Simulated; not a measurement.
# Layer-resolved density of states of MgTe (0001), 8 units

The density of states of MgTe (0001), 8 units, projected onto the atoms of each layer (LDA, 12 × 12 k-points in the plane). Symbols along the top name the layers, the dashed line is the Fermi level. The brightest or darkest 1 % of values share one colour.

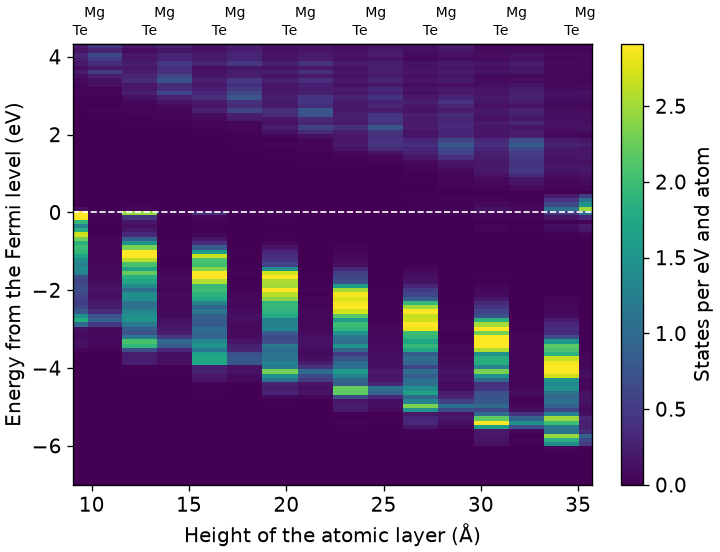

Within 1 eV of the Fermi level the Te layer at 9.4 Å has the most states, 1.67 per eV and atom, and several layers, among them the Mg one at 21.0 Å, the fewest, 0.00. Only some of the empty bands were computed, so the map stops below the last of them and may lack states near its top. Spin–orbit coupling is left out.

Run time: 1.9 min on 4 threads of Arm Neoverse V2, shared host (SCF and DOS, LDA, MgTe, 16 atoms, k-mesh 12×12×1, cutoff 420 eV).
